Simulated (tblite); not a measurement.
```xyz
22
charge 0, multiplicity 1
C     2.8280    0.1186   -0.6358
C     2.4163   -0.9529    0.3286
C     1.3265   -0.9073    1.0801
C     0.3302    0.2069    1.0836
B    -0.9272   -0.0534    0.1119
O    -1.0076   -1.2396   -0.5174
C    -2.0573   -1.6005   -1.3880
O    -1.9145    0.8696   -0.0911
C    -1.9316    2.1384    0.5081
H     3.0274    1.0556   -0.1140
H     2.0337    0.3026   -1.3586
H     3.7281   -0.1692   -1.1724
H     3.0697   -1.8116    0.3937
H     1.0955   -1.7381    1.7319
H    -0.0430    0.3463    2.1021
H     0.8177    1.1414    0.7981
H    -1.6342   -1.8093   -2.3731
H    -2.5294   -2.5066   -1.0020
H    -2.7982   -0.8045   -1.4676
H    -2.8825    2.6081    0.2523
H    -1.8459    2.0665    1.5960
H    -1.1121    2.7583    0.1328
```

What structure does this define?

It has 22 atoms: 6 carbon, 13 hydrogen, 1 boron and 2 oxygen (C₆H₁₃BO₂). Its SMILES string is `C/C=C\CB(OC)OC`. It has no ring. Among its groups: alkene. The point group is C1. Coordination: 4 C tetrahedral; 2 C trigonal planar; 1 B trigonal planar; 2 O bent.

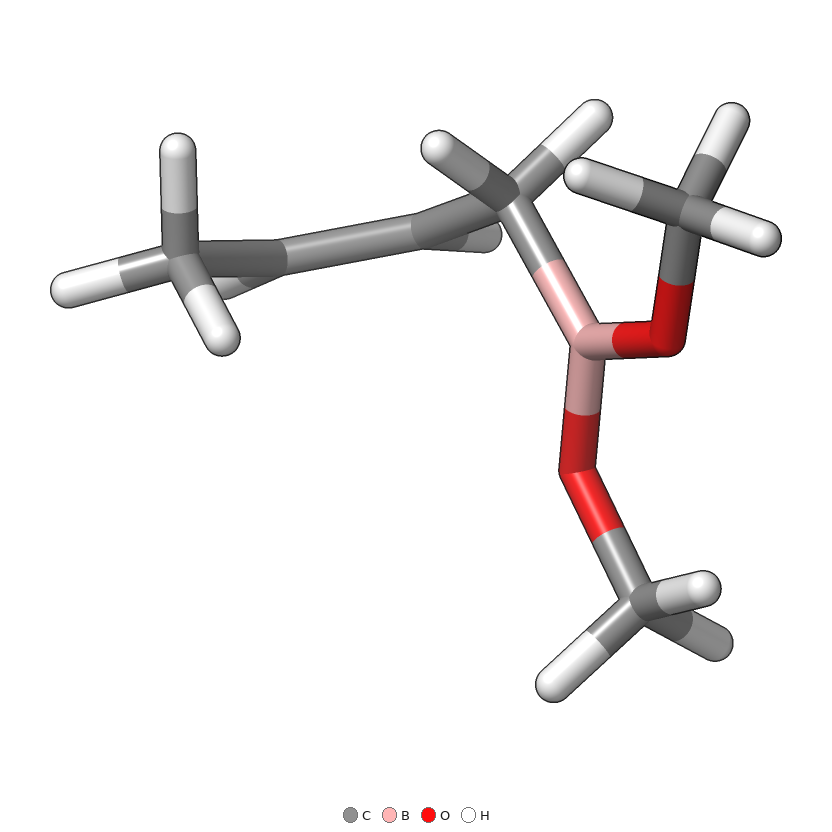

The picture comes from a calculation with tblite.

Time and hardware: the GFN2-xTB harmonic vibrations run behind this (22 atoms in its input) took 0.68 s on one thread of Intel Xeon 6975P-C, with a peak memory of 0.18 GiB. The host was shared, so the time is rough.
